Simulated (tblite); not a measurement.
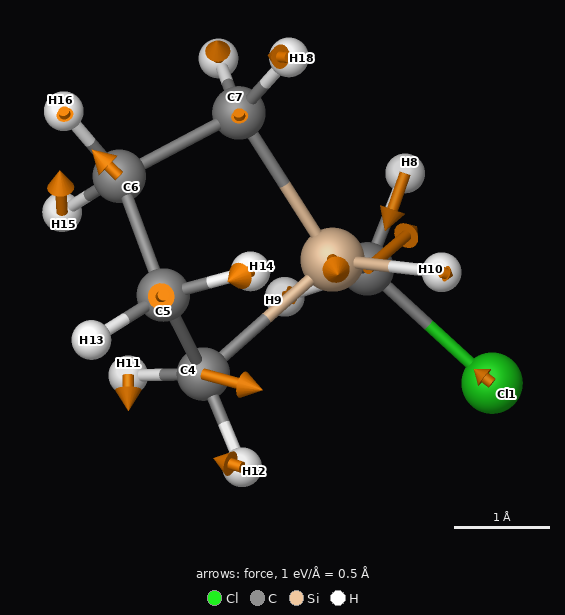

Starting geometry of C$_{5}$H$_{11}$ClSi with the computed forces as orange arrows. A ball-and-stick model, seen from a free direction.

All numbers below come from GFN2-xTB geometry optimisation, gas phase in tblite 0.8.0. 

What follows when this structure is relaxed?

Answer. It isn't relaxed: the largest force vector, on a C atom, is 2.23 eV/Å. The final displacements have little in common with the starting forces (cosine between the two patterns 0.27). After 96 geometry steps the energy has fallen by 17.7 kcal/mol. The atom that moves furthest after the best rigid fit is an H atom (0.70 Å). By element the largest moves are H 0.70 Å, Cl 0.60 Å, C 0.36 Å, Si 0.15 Å. Some distances before and after: C–Si 1.828 → 1.913 Å, C–H 1.133 → 1.087 Å, C–H 1.118 → 1.092 Å, C–Cl 1.802 → 1.784 Å. Among the angles between lasting bonds that change: Si–C–C 94.6° → 103.9°, H–C–H 116.1° → 106.8°, C–C–C 99.0° → 108.1°. Among other motions, torsion angles change about C–C by about 25°, C–Si by about 25°, C–C by about 25°. The run took 1.1 s on 1 thread of Intel(R) Xeon(R) Processor @ 2.70GHz, with other jobs on the host.
